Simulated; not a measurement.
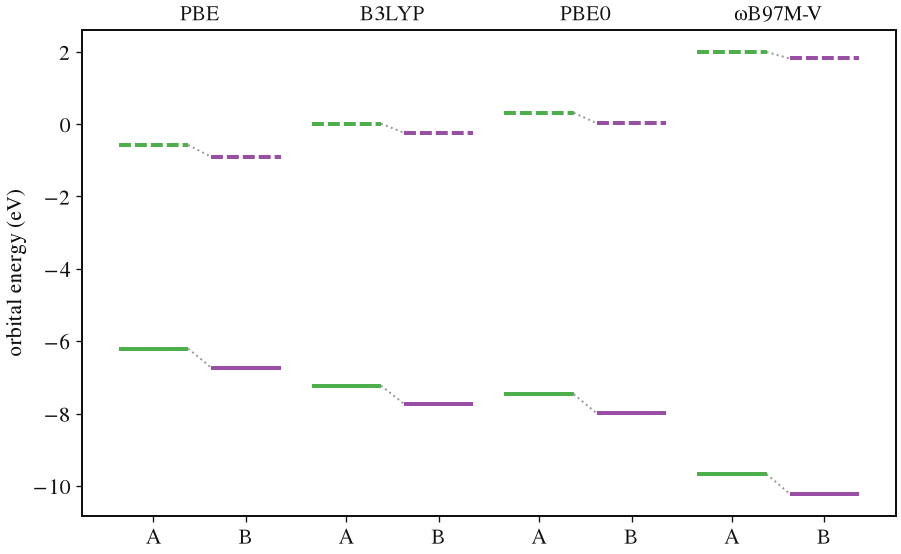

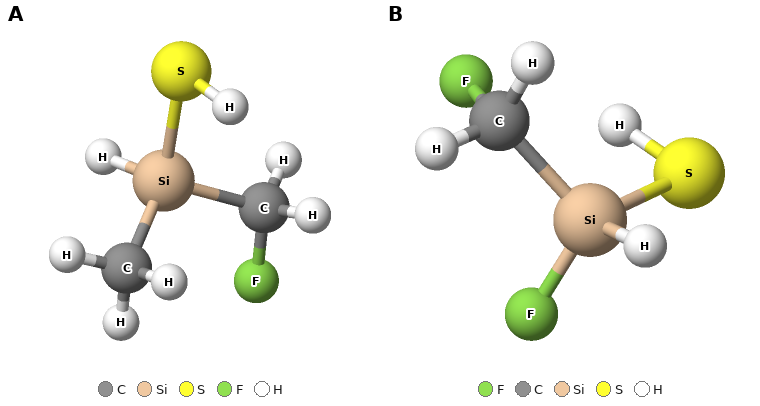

One change: A, C₂H₇FSSi (SMILES C[Si@@H](S)CF), becomes B, CH₄F₂SSi (SMILES FC[Si@@H](F)S). CH₃ on Si is replaced by F. HOMO (solid) and LUMO (dashed) computed in def2-TZVPP at PBE0-D4/def2-TZVP geometries, both minima by their frequencies, gas phase. Empty levels above zero depend strongly on the basis.

Q: What does the change do to HOMO and LUMO?

A: PBE: the HOMO falls by 0.53 eV, the LUMO falls by 0.33 eV, and the separation goes from 5.63 to 5.83 eV. B3LYP: the HOMO falls by 0.50 eV, the LUMO falls by 0.25 eV, and the separation goes from 7.24 to 7.49 eV. PBE0: the HOMO falls by 0.54 eV, the LUMO falls by 0.29 eV, and the separation goes from 7.78 to 8.02 eV. ωB97M-V: the HOMO falls by 0.55 eV, the LUMO falls by 0.18 eV, and the separation goes from 11.66 to 12.03 eV.

Q: Do the functionals agree on the effect?

A: They agree on the direction for both levels; the HOMO shift lies between −0.55 and −0.50 eV and the LUMO shift between −0.33 and −0.18 eV, while the separations themselves differ by up to 6.2 eV between functionals.

Note: one conformer of each flexible molecule.
